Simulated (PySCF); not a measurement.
# ethylmethylacetylchloride (C₅H₉ClO): a tour of settings

Aim: see how ethylmethylacetylchloride (C₅H₉ClO) (`CC[C@H](C)C(=O)Cl`) answers to the choice of functional, basis, grid and SCF options, and what happens with inputs that are wrong on purpose.

The runs use PySCF 2.14.0, with density-fitted response routines of our own; the level of theory stands in each step. All values are computed, except where a source is named. Atoms are numbered from 0 throughout.

## (1) The molecule as given

16 atoms, charge 0, multiplicity 1; geometry from: GFN2-xTB, altered.

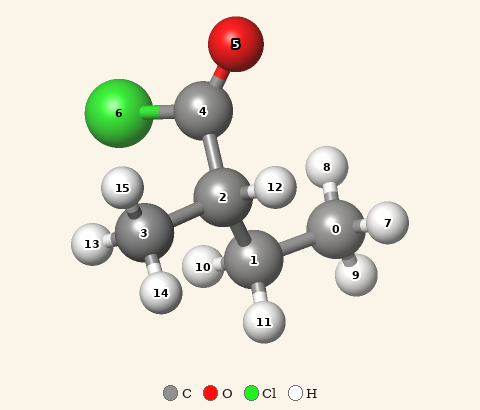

As it starts; carbon grey, oxygen red, chlorine green, hydrogen white, atoms numbered.

## (2) Excited states and response: PBE0/def2-SVPD

Job settings and geometry (Å):

```
{"job": {"kind": "uv", "xc": "PBE0", "basis": "def2-SVPD", "nstates": 12, "ntriplets": 0, "tda": true, "scf": {"guess": "random", "max_cycle": 78}}, "charge": 0, "multiplicity": 1}
C      1.705180     0.621192    -0.160815
C      0.681235    -0.216443    -0.521983
C     -0.338997    -0.225270     0.409496
C     -1.307274    -1.147524     0.078388
C     -0.892684     0.999321     0.532437
O     -0.935476     1.615976     1.401134
Cl    -1.559892     1.521036    -0.819618
H      2.085740     0.353482     0.700722
H      1.388296     1.543979    -0.081920
H      2.415161     0.596400    -0.833866
H      0.320301     0.057271    -1.392937
H      1.022322    -1.133680    -0.609040
H      0.035001    -0.445427     1.295126
H     -1.675887    -0.954478    -0.806864
H     -0.914502    -2.043455     0.067127
H     -2.035362    -1.134330     0.732343
```

With the program's defaults for keys left out, this is: TDA PBE0/def2-SVPD, vertical, gas phase, core orbitals frozen in the response.

On the command line:

```
> OMP_NUM_THREADS=1 python probes_run.py task.json out
```

This one command runs all jobs of the session in turn.

What it wrote:

```text
start from random orthonormal orbitals
final grid: 127344 points
cycle   1  E = -603.5578751963  dE = -4.542e+02  |g| = 1.182e+01  |ddm| = 2.529e+04
cycle   2  E = -398.5205418279  dE =  2.050e+02  |g| = 1.848e+01  |ddm| = 8.328e+02
cycle   3  E = -656.0387377745  dE = -2.575e+02  |g| = 1.003e+01  |ddm| = 7.344e+02
cycle   4  E = -698.8958355054  dE = -4.286e+01  |g| = 8.345e+00  |ddm| = 2.919e+02
cycle   5  E = -727.5484562682  dE = -2.865e+01  |g| = 3.507e+00  |ddm| = 1.304e+02
cycle   6  E = -729.8987743443  dE = -2.350e+00  |g| = 1.518e+00  |ddm| = 3.657e+01
cycle   7  E = -730.1897548988  dE = -2.910e-01  |g| = 9.459e-01  |ddm| = 5.578e+00
cycle   8  E = -730.3540704338  dE = -1.643e-01  |g| = 1.793e-01  |ddm| = 2.936e+00
cycle   9  E = -730.3600188073  dE = -5.948e-03  |g| = 6.260e-02  |ddm| = 7.451e-01
cycle  10  E = -730.3608101168  dE = -7.913e-04  |g| = 1.893e-02  |ddm| = 2.374e-01
cycle  11  E = -730.3608916097  dE = -8.149e-05  |g| = 3.439e-03  |ddm| = 7.659e-02
cycle  12  E = -730.3608939048  dE = -2.295e-06  |g| = 1.729e-03  |ddm| = 2.003e-02
cycle  13  E = -730.3608946773  dE = -7.725e-07  |g| = 2.286e-04  |ddm| = 6.248e-03
cycle  14  E = -730.3608946881  dE = -1.086e-08  |g| = 8.013e-05  |ddm| = 1.124e-03
cycle  15  E = -730.3608946896  dE = -1.477e-09  |g| = 1.263e-05  |ddm| = 3.482e-04
cycle  16  E = -730.3608946896  dE = -3.820e-11  |g| = 5.924e-06  |ddm| = 7.281e-05
converged SCF energy = -730.3608946896

Static polarisability (au): isotropic 63.195, principal 60.045 62.873 66.667

Singlet excitations
state   eV       nm        f      main configurations
  1   5.9670    207.8   0.00101   H->L 0.97
  2   7.6653    161.7   0.02603   H->L+1 0.94
  3   7.6967    161.1   0.00026   H-1->L 0.94
  4   8.1470    152.2   0.00090   H-2->L 0.37, H->L+2 0.36, H->L+5 0.11
  5   8.3357    148.7   0.00426   H->L+3 0.79, H->L+2 0.18
  6   8.3433    148.6   0.01332   H->L+2 0.41, H->L+5 0.19, H-2->L 0.19
  7   8.4574    146.6   0.03721   H->L+4 0.75, H->L+5 0.20
  8   8.6935    142.6   0.02510   H-3->L 0.85
  9   8.7370    141.9   0.11995   H->L+5 0.36, H-2->L 0.23, H-4->L 0.16
 10   8.9463    138.6   0.07242   H-1->L+1 0.84
 11   9.0342    137.2   0.03533   H-2->L+1 0.81
 12   9.0751    136.6   0.05718   H-4->L 0.67
```

Run time: 41 s. Hardware: 1 thread of Arm Neoverse V1, shared host; peak memory 0.86 GiB.

All coordinates were scaled by 0.9, so these values belong to a distorted geometry and are kept out of the summary.

## (3) Chemical shifts: wB97X/IGLO-II

Job settings and geometry (Å):

```
{"job": {"kind": "nmr", "xc": "wB97X", "basis": "IGLO-II", "pop": true}, "charge": 0, "multiplicity": 1}
C      1.894644     0.690213    -0.178683
C      0.756928    -0.240492    -0.579981
C     -0.376663    -0.250300     0.454995
C     -1.452527    -1.275027     0.087098
C     -0.991871     1.110357     0.591597
O     -1.039418     1.795529     1.556816
Cl    -1.733213     1.690040    -0.910687
H      2.317489     0.392758     0.778580
H      1.542551     1.715532    -0.091022
H      2.683512     0.662667    -0.926518
H      0.355890     0.063634    -1.547708
H      1.135913    -1.259644    -0.676711
H      0.038890    -0.494919     1.439029
H     -1.862097    -1.060531    -0.896516
H     -1.016113    -2.270506     0.074586
H     -2.261513    -1.260367     0.813714
```

Method: GIAO wB97X/IGLO-II NMR shielding, non-relativistic, gas phase.

What it wrote:

```text
coarse grid: 13720 points
cycle   1  E = -731.1778074750  dE =  1.147e+00  |g| = 9.121e-01  |ddm| = 2.946e+00
cycle   2  E = -731.0243297080  dE =  1.535e-01  |g| = 1.381e+00  |ddm| = 1.327e+00
cycle   3  E = -731.3453556154  dE = -3.210e-01  |g| = 8.463e-02  |ddm| = 8.133e-01
cycle   4  E = -731.3467818750  dE = -1.426e-03  |g| = 5.384e-02  |ddm| = 1.162e-01
cycle   5  E = -731.3473695929  dE = -5.877e-04  |g| = 9.484e-03  |ddm| = 4.361e-02
cycle   6  E = -731.3474073848  dE = -3.779e-05  |g| = 2.906e-03  |ddm| = 1.565e-02
cycle   7  E = -731.3474123545  dE = -4.970e-06  |g| = 1.192e-03  |ddm| = 5.890e-03
final grid: 127344 points
cycle   8  E = -731.3613440175  dE = -2.693e-04  |g| = 6.895e-03  |ddm| = 3.260e-02
cycle   9  E = -731.3613466610  dE = -2.643e-06  |g| = 6.365e-03  |ddm| = 1.048e-02
cycle  10  E = -731.3613532488  dE = -6.588e-06  |g| = 1.607e-03  |ddm| = 4.556e-03
cycle  11  E = -731.3613536452  dE = -3.964e-07  |g| = 6.104e-04  |ddm| = 1.513e-03
cycle  12  E = -731.3613537314  dE = -8.623e-08  |g| = 1.451e-04  |ddm| = 5.149e-04
cycle  13  E = -731.3613537407  dE = -9.223e-09  |g| = 5.089e-05  |ddm| = 2.642e-04
cycle  14  E = -731.3613537422  dE = -1.577e-09  |g| = 1.503e-05  |ddm| = 1.187e-04
cycle  15  E = -731.3613537424  dE = -1.687e-10  |g| = 4.147e-06  |ddm| = 4.134e-05
converged SCF energy = -731.3613537424

GIAO shielding tensors (ppm)
atom      isotropic    diamagn.    paramagn.     s11        s22        s33       span
  0 C      177.294     242.345     -65.051    166.188    173.445    192.250     26.061
  1 C      159.905     242.730     -82.825    149.073    151.746    178.897     29.825
  2 C      137.183     244.544    -107.361    117.561    133.238    160.749     43.189
  3 C      170.549     242.511     -71.962    158.228    162.075    191.344     33.115
  4 C        3.909     248.264    -244.355   -107.403     51.898     67.231    174.634
  5 O     -255.040     396.631    -651.671   -641.048   -366.460    242.388    883.436
  6 Cl     572.621    1148.539    -575.919    185.681    541.095    991.086    805.405
  7 H       31.356      30.235       1.120     27.105     29.106     37.857     10.752
  8 H       31.285      30.139       1.146     26.353     31.476     36.027      9.673
  9 H       31.130      29.154       1.976     26.326     28.260     38.804     12.478
 10 H       30.180      31.353      -1.174     26.769     30.143     33.627      6.858
 11 H       30.748      31.574      -0.826     25.508     30.708     36.029     10.522
 12 H       29.717      32.426      -2.709     26.907     28.614     33.630      6.723
 13 H       30.603      30.068       0.535     26.576     30.852     34.380      7.803
 14 H       31.151      30.149       1.001     26.809     28.933     37.709     10.900
 15 H       31.009      29.282       1.727     26.814     28.194     38.018     11.203
```

Wall time 38 s (1 thread of Arm Neoverse V1, shared host); peak memory 1.1 GiB.

The references, computed at this level on geometries of the same kind, shield at (ppm): 1H TMS 32.24, 13C TMS 191.9, 17O H2O 336.8. Their shielding less the atom's gives the shift. The references are single molecules in the gas phase, so shifts against H2O, NH3 or PH3 are not on the usual liquid scales. Atoms listed in one row are averaged.

```tsv
atoms	environment	σ (ppm)	δ (ppm)
C4	carbonyl carbon	3.9	188.0
C2	sp3 CH α to a carbonyl	137.2	54.7
C1	sp3 CH2	159.9	32.0
C3	methyl carbon	170.5	21.3
C0	methyl carbon	177.3	14.6
H12	hydrogen on an sp3 CH α to a carbonyl	29.72	2.53
H10	hydrogen on an sp3 CH2	30.18	2.06
H11	hydrogen on an sp3 CH2	30.75	1.50
H13, H14, H15	hydrogen on a methyl carbon	30.92	1.32
H7, H8, H9	hydrogen on a methyl carbon	31.26	0.99
O5	carbonyl oxygen	-255.0	591.8
Cl6	chlorine bonded to C	573	–
```

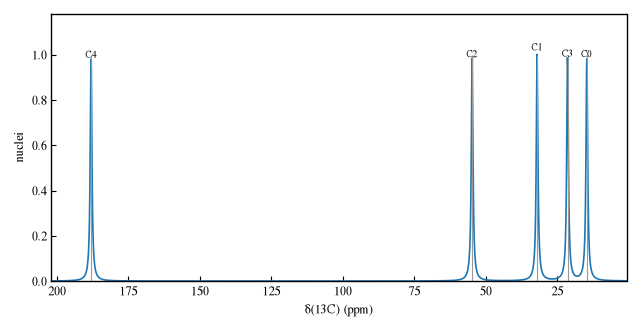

13C lines at the computed shifts, without couplings. Lines are broadened to a width of 0.69 ppm (Lorentzian).

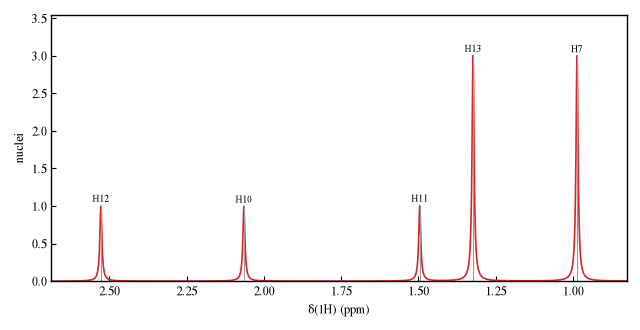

1H lines at the computed shifts, without couplings. Lines are broadened to a width of 0.01 ppm (Lorentzian).

The run also stored atomic charges by several schemes (e):

```tsv
atoms	Mulliken	IAO	Hirshfeld	ESP fit
C0	-0.18	-0.42	-0.12	-0.49
C1	-0.15	-0.24	-0.07	0.02
C2	-0.15	-0.14	-0.03	0.21
C3	-0.18	-0.42	-0.12	-0.60
C4	0.35	0.38	0.20	0.37
O5	-0.27	-0.36	-0.21	-0.38
Cl6	-0.19	-0.11	-0.03	-0.12
```

ESP fit charges:

C0 -0.49; C1 0.02; C2 0.21; C3 -0.60; C4 0.37; O5 -0.38; Cl6 -0.12; H7 0.12; H8 0.13; H9 0.14; H10 0.02; H11 0.05; H12 0.04; H13 0.13; H14 0.16; H15 0.18

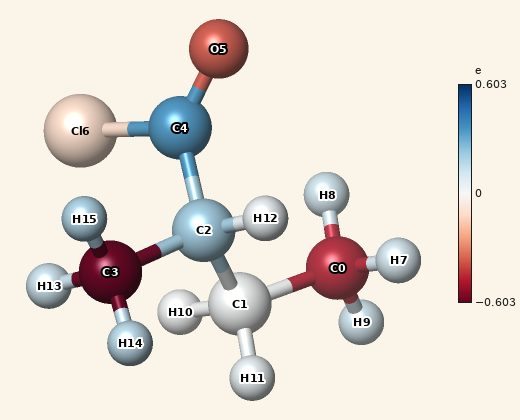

ESP fit charges, as colours on the atoms.

Mayer bond orders: C0–C1 0.98, C1–C2 0.94, C2–C3 0.97, C2–C4 0.89, C4–O5 2.16, C4–Cl6 0.96.

## (4) Excited states and response: PBE/6-31++G**

Same as in step 3 but for these lines:

```diff
@@ -1,2 +1,2 @@
-{"job": {"kind": "nmr", "xc": "wB97X", "basis": "IGLO-II", "pop": true}, "charge": 0, "multiplicity": 1}
+{"job": {"kind": "uv", "xc": "PBE", "basis": "6-31++G**", "nstates": 1, "ntriplets": 5, "tda": true}, "charge": 0, "multiplicity": 1}
 C      1.894644     0.690213    -0.178683
```

Method: TDA PBE/6-31++G**, vertical, gas phase, core orbitals frozen in the response.

What it wrote:

```text
coarse grid: 13720 points
cycle   1  E = -730.7448273548  dE =  6.788e-01  |g| = 9.059e-01  |ddm| = 4.866e+00
cycle   2  E = -729.5238480298  dE =  1.221e+00  |g| = 2.543e+00  |ddm| = 8.869e+00
cycle   3  E = -730.8605293025  dE = -1.337e+00  |g| = 5.066e-01  |ddm| = 5.788e+00
cycle   4  E = -730.9262305301  dE = -6.570e-02  |g| = 1.276e-01  |ddm| = 1.825e+00
cycle   5  E = -730.9293015138  dE = -3.071e-03  |g| = 5.231e-02  |ddm| = 3.742e-01
cycle   6  E = -730.9299552473  dE = -6.537e-04  |g| = 1.482e-02  |ddm| = 1.536e-01
cycle   7  E = -730.9300152313  dE = -5.998e-05  |g| = 4.950e-03  |ddm| = 6.977e-02
cycle   8  E = -730.9300210413  dE = -5.810e-06  |g| = 1.226e-03  |ddm| = 1.801e-02
final grid: 127344 points
cycle   9  E = -730.8467532395  dE = -9.085e-06  |g| = 2.083e-02  |ddm| = 5.452e-01
cycle  10  E = -730.8461899185  dE =  5.633e-04  |g| = 5.607e-02  |ddm| = 1.340e-01
cycle  11  E = -730.8468326166  dE = -6.427e-04  |g| = 8.785e-03  |ddm| = 9.698e-02
cycle  12  E = -730.8468502279  dE = -1.761e-05  |g| = 8.200e-04  |ddm| = 3.159e-02
cycle  13  E = -730.8468503935  dE = -1.655e-07  |g| = 3.447e-04  |ddm| = 8.894e-03
cycle  14  E = -730.8468504270  dE = -3.352e-08  |g| = 7.963e-05  |ddm| = 9.061e-04
cycle  15  E = -730.8468504286  dE = -1.602e-09  |g| = 1.997e-05  |ddm| = 5.051e-04
cycle  16  E = -730.8468504287  dE = -9.049e-11  |g| = 6.962e-06  |ddm| = 8.664e-05
converged SCF energy = -730.8468504287

Static polarisability (au): isotropic 76.397, principal 71.451 76.027 81.713

Singlet excitations
state   eV       nm        f      main configurations
  1   4.9255    251.7   0.00149   H->L 0.99

Triplet excitations (Tamm-Dancoff, eV): 4.3946 5.4213 5.5463 6.0217 6.1478
```

Run time: 37 s. Hardware: 1 thread of Arm Neoverse V1, shared host; peak memory 0.68 GiB.

The orbitals next to the gap, with their largest atomic shares:

```tsv
orbital	eV	atoms
HOMO−3	-8.33	C1 21 %, C2 20 %, C0 16 %
HOMO−2	-7.86	Cl6 79 %, O5 14 %
HOMO−1	-7.73	Cl6 81 %, C2 5 %, C4 4 %
HOMO	-6.80	O5 57 %, Cl6 23 %, C2 8 %
LUMO	-2.10	C4 51 %, O5 30 %, Cl6 7 %
LUMO+1	-0.68	Cl6 12 %, H12 10 %, H14 9 %
LUMO+2	-0.19	Cl6 29 %, C4 21 %, H11 9 %
```

Ground-state properties from the same run:

```tsv
property	computed
dipole moment (D)	3.09
polarisability (Å³)	11.32
HOMO–LUMO gap (eV)	4.70
−ε(HOMO) (eV)	6.80
```

## (5) NMR shieldings: B97-D/6-311+G(2d,p) in methanol

Same as in step 4 but for these lines:

```diff
@@ -1,2 +1,2 @@
-{"job": {"kind": "uv", "xc": "PBE", "basis": "6-31++G**", "nstates": 1, "ntriplets": 5, "tda": true}, "charge": 0, "multiplicity": 1}
+{"job": {"kind": "nmr", "xc": "B97-D", "basis": "6-311+G(2d,p)", "solvent": "methanol", "pop": true, "grid": 1}, "charge": 0, "multiplicity": 1}
 C      1.894644     0.690213    -0.178683
```

Method: GIAO B97-D/6-311+G(2d,p) NMR shielding, non-relativistic, IEF-PCM methanol.

What it wrote:

```text
final grid: 59648 points
cycle   1  E = -731.1208298397  dE =  6.309e-01  |g| = 9.749e-01  |ddm| = 3.780e+00
cycle   2  E = -730.0462791271  dE =  1.075e+00  |g| = 2.449e+00  |ddm| = 2.884e+00
cycle   3  E = -731.2663848964  dE = -1.220e+00  |g| = 4.415e-01  |ddm| = 2.437e+00
cycle   4  E = -731.3111541741  dE = -4.477e-02  |g| = 1.269e-01  |ddm| = 6.711e-01
cycle   5  E = -731.3143042101  dE = -3.150e-03  |g| = 4.122e-02  |ddm| = 1.735e-01
cycle   6  E = -731.3146900652  dE = -3.859e-04  |g| = 1.204e-02  |ddm| = 5.477e-02
cycle   7  E = -731.3147224733  dE = -3.241e-05  |g| = 4.355e-03  |ddm| = 2.082e-02
cycle   8  E = -731.3147266459  dE = -4.173e-06  |g| = 1.022e-03  |ddm| = 8.235e-03
cycle   9  E = -731.3147268847  dE = -2.388e-07  |g| = 3.824e-04  |ddm| = 1.741e-03
cycle  10  E = -731.3147269186  dE = -3.392e-08  |g| = 1.038e-04  |ddm| = 5.582e-04
cycle  11  E = -731.3147269211  dE = -2.475e-09  |g| = 2.756e-05  |ddm| = 2.066e-04
cycle  12  E = -731.3147269213  dE = -1.644e-10  |g| = 2.326e-06  |ddm| = 6.139e-05
converged SCF energy = -731.3147269213

GIAO shielding tensors (ppm)
atom      isotropic    diamagn.    paramagn.     s11        s22        s33       span
  0 C      169.984     244.804     -74.819    159.479    164.675    185.800     26.321
  1 C      149.236     241.863     -92.627    137.580    140.909    169.220     31.640
  2 C      125.714     240.061    -114.347    103.196    123.922    150.024     46.828
  3 C      162.486     245.240     -82.755    148.694    154.131    184.632     35.938
  4 C       -3.708     260.280    -263.988    -99.040     36.604     51.312    150.352
  5 O     -185.627     392.115    -577.742   -469.260   -292.811    205.190    674.450
  6 Cl     531.241    1147.233    -615.991    154.049    515.164    924.512    770.463
  7 H       31.158      31.033       0.124     27.494     29.003     36.975      9.481
  8 H       31.237      31.487      -0.250     26.865     31.387     35.458      8.593
  9 H       30.898      29.651       1.248     26.587     28.145     37.962     11.375
 10 H       29.957      30.671      -0.714     27.139     30.116     32.615      5.475
 11 H       30.188      30.137       0.051     25.435     30.380     34.750      9.314
 12 H       29.064      29.448      -0.385     26.712     28.310     32.169      5.457
 13 H       30.534      30.574      -0.041     27.083     30.792     33.726      6.642
 14 H       30.709      30.576       0.133     26.836     28.560     36.731      9.895
 15 H       30.664      29.199       1.465     26.844     28.066     37.082     10.238
```

Wall time 26 s (1 thread of Arm Neoverse V1, shared host); peak memory 0.9 GiB.

Key values: σ C4 -3.7, C2 125.7, C1 149.2, C3 162.5, H12 29.06, H10 29.96 ppm.

## (6) Shielding tensors: PBE0/pcseg-1

Same as in step 5 but for these lines:

```diff
@@ -1,2 +1,2 @@
-{"job": {"kind": "nmr", "xc": "B97-D", "basis": "6-311+G(2d,p)", "solvent": "methanol", "pop": true, "grid": 1}, "charge": 0, "multiplicity": 1}
+{"job": {"kind": "nmr", "xc": "PBE0", "basis": "pcseg-1", "pop": false, "scf": {"guess": "sap", "aux": "def2-universal-jkfit"}}, "charge": 0, "multiplicity": 1}
 C      1.894644     0.690213    -0.178683
```

Method: GIAO PBE0/pcseg-1 NMR shielding, non-relativistic, gas phase.

What it wrote:

```text
final grid: 127344 points
cycle   1  E = -634.7235002889  dE =  8.143e+01  |g| = 9.462e+00  |ddm| = 3.989e+01
cycle   2  E = -427.4496065219  dE =  2.073e+02  |g| = 1.583e+01  |ddm| = 5.138e+01
cycle   3  E = -700.3594356065  dE = -2.729e+02  |g| = 8.405e+00  |ddm| = 3.253e+01
cycle   4  E = -708.1165935204  dE = -7.757e+00  |g| = 5.777e+00  |ddm| = 2.680e+01
cycle   5  E = -715.2302517839  dE = -7.114e+00  |g| = 5.338e+00  |ddm| = 2.828e+01
cycle   6  E = -730.0178720791  dE = -1.479e+01  |g| = 1.681e+00  |ddm| = 1.209e+01
cycle   7  E = -729.8827030028  dE =  1.352e-01  |g| = 1.836e+00  |ddm| = 4.223e+00
cycle   8  E = -730.7969640500  dE = -9.143e-01  |g| = 4.188e-01  |ddm| = 2.570e+00
cycle   9  E = -730.8301066211  dE = -3.314e-02  |g| = 2.431e-01  |ddm| = 8.052e-01
cycle  10  E = -730.8435215032  dE = -1.341e-02  |g| = 5.686e-02  |ddm| = 2.085e-01
cycle  11  E = -730.8443096244  dE = -7.881e-04  |g| = 3.606e-02  |ddm| = 9.009e-02
cycle  12  E = -730.8445916004  dE = -2.820e-04  |g| = 1.076e-02  |ddm| = 4.929e-02
cycle  13  E = -730.8446190930  dE = -2.749e-05  |g| = 2.699e-03  |ddm| = 1.295e-02
cycle  14  E = -730.8446206350  dE = -1.542e-06  |g| = 1.139e-03  |ddm| = 3.705e-03
cycle  15  E = -730.8446209349  dE = -2.999e-07  |g| = 2.521e-04  |ddm| = 1.338e-03
cycle  16  E = -730.8446209487  dE = -1.376e-08  |g| = 9.641e-05  |ddm| = 3.122e-04
cycle  17  E = -730.8446209510  dE = -2.276e-09  |g| = 2.308e-05  |ddm| = 1.331e-04
cycle  18  E = -730.8446209511  dE = -1.683e-10  |g| = 8.981e-06  |ddm| = 4.493e-05
converged SCF energy = -730.8446209511

GIAO shielding tensors (ppm)
atom      isotropic    diamagn.    paramagn.     s11        s22        s33       span
  0 C      180.990     246.712     -65.722    169.572    177.062    196.336     26.764
  1 C      163.022     247.915     -84.893    151.145    154.908    183.014     31.868
  2 C      138.724     250.355    -111.631    117.087    136.007    163.078     45.992
  3 C      174.512     245.488     -70.977    162.177    166.119    195.239     33.061
  4 C        6.317     253.582    -247.265    -95.677     52.203     62.426    158.103
  5 O     -239.133     397.472    -636.605   -603.240   -344.278    230.119    833.359
  6 Cl     563.656    1147.984    -584.327    188.806    541.537    960.626    771.820
  7 H       30.967      29.874       1.093     26.759     28.712     37.428     10.669
  8 H       30.915      29.765       1.150     26.050     31.059     35.636      9.587
  9 H       30.648      28.254       2.394     25.865     27.599     38.479     12.614
 10 H       29.978      31.103      -1.125     26.814     29.907     33.213      6.399
 11 H       30.424      31.782      -1.357     25.330     30.197     35.745     10.415
 12 H       29.553      33.274      -3.721     26.963     28.498     33.198      6.235
 13 H       30.264      29.157       1.108     26.289     30.291     34.213      7.924
 14 H       30.665      29.393       1.271     26.391     28.250     37.353     10.962
 15 H       30.521      28.742       1.779     26.265     27.707     37.591     11.326
```

Wall time 20 s (1 thread of Arm Neoverse V1, shared host); peak memory 0.84 GiB.

In short: δ C4 190.6, C2 58.2, C1 33.9, C3 22.4, H12 2.32, H10 1.89 ppm.

## (7) Comparing the runs: NMR shifts

Isotropic shieldings (ppm) of some atoms, chosen among heavy atoms and hydrogens apart, with basis size and wall time:

```tsv
run	C2	C1	C3	H12	H11	O5	Cl6	functions	time
wB97X/IGLO-II	137.2	159.9	170.5	29.72	30.75	-255.0	573	221	38 s
B97-D/6-311+G(2d,p) in methanol	125.7	149.2	162.5	29.06	30.19	-185.6	531	251	26 s
PBE0/pcseg-1	138.7	163.0	174.5	29.55	30.42	-239.1	564	147	20 s
```

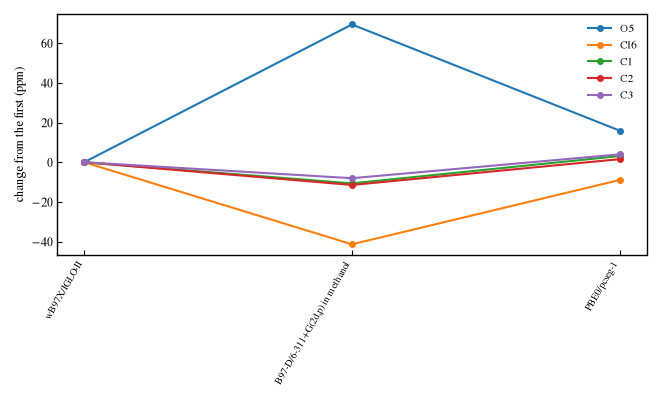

How the most sensitive atoms move from run to run.

## (8) Results

| quantity | value |
| --- | --- |
| 13C shifts against TMS (wB97X/IGLO-II) | 188.0, 54.7, 32.0, 21.3, 14.6 ppm |
| 1H shifts against TMS (wB97X/IGLO-II) | 2.53, 2.06, 1.50, 1.32, 0.99 ppm |
| 17O shifts against H2O (wB97X/IGLO-II) | 591.8 ppm |
| shieldings of Cl (wB97X/IGLO-II) | Cl6 572.6 ppm |
| lowest singlet (PBE/6-31++G**) | 4.93 eV (252 nm), f = 0.001 |
| lowest triplet | 4.39 eV |
| range of the shielding of O5 | -255.0 to -185.6 ppm |
| property runs in this session | 5, of which 0 failed and 1 gave unsound results |

**Reading.** Single values in the summary come from the first run of each kind that ended normally (PBE/6-31++G**; wB97X/IGLO-II), which need not be the best level. At wB97X/IGLO-II: The widest tensor belongs to O5: span 883 ppm, with a paramagnetic part of -652 ppm. The first singlet state (HOMO→LUMO 0.99) lies at 4.93 eV and is weak. The lowest triplet lies 0.53 eV below the lowest singlet. In ppm, O5 moves most: its shielding spreads over 69.4 ppm, from -255.0 (wB97X/IGLO-II) to -185.6 (B97-D/6-311+G(2d,p) in methanol).
